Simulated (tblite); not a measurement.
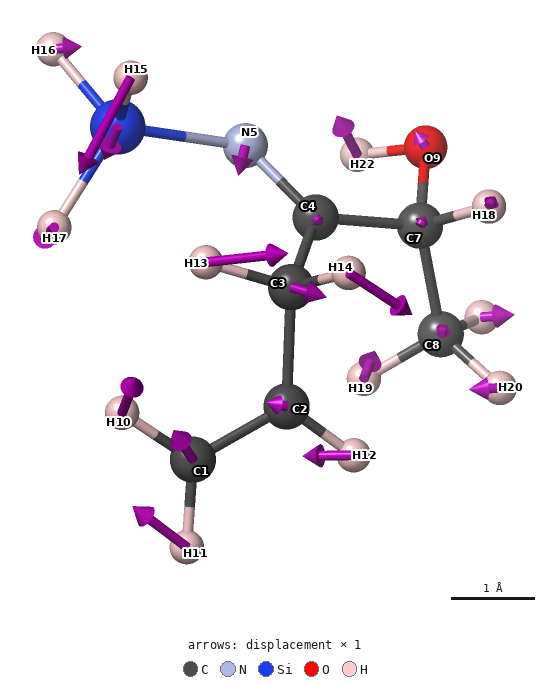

A relaxation of C$_{6}$H$_{13}$NOSi. The starting structure is drawn; purple arrows show the displacements, at their true length. The two geometries are superimposed by the best rigid fit.

A ball-and-stick model, seen at a tilt.

Level of theory: GFN2-xTB geometry optimisation, gas phase in tblite 0.8.0. 

Atoms of which element are displaced furthest, and by how much?

Hydrogen: up to 1.37 Å, against 0.64 Å for carbon.

Describe the change and its energy.

The largest move after the best rigid fit is that of an H atom, 1.37 Å. Largest moves by element: H 1.37 Å, C 0.64 Å, Si 0.56 Å, N 0.38 Å, O 0.25 Å. Among the contacts that change: N–Si 1.772 → 1.716 Å, C–C 1.485 → 1.538 Å, C–H 1.140 → 1.091 Å, H–O 1.001 → 0.972 Å. Bond angles that change, for instance: C–N–Si 123.4° → 137.4°, C–C–H 125.4° → 115.3°, N–Si–H 113.3° → 104.9°. Groups turn about C–C by about 50°, N–Si by about 45°, C–O by about 30°. Over 143 geometry steps the energy falls by 21.5 kcal/mol.

Time and hardware: the GFN2-xTB geometry optimisation behind this (22 atoms in its input) took 1.1 s (wall time) on one thread of Arm Neoverse V2, with a peak memory of 0.18 GiB. The host was shared, so the time is rough.
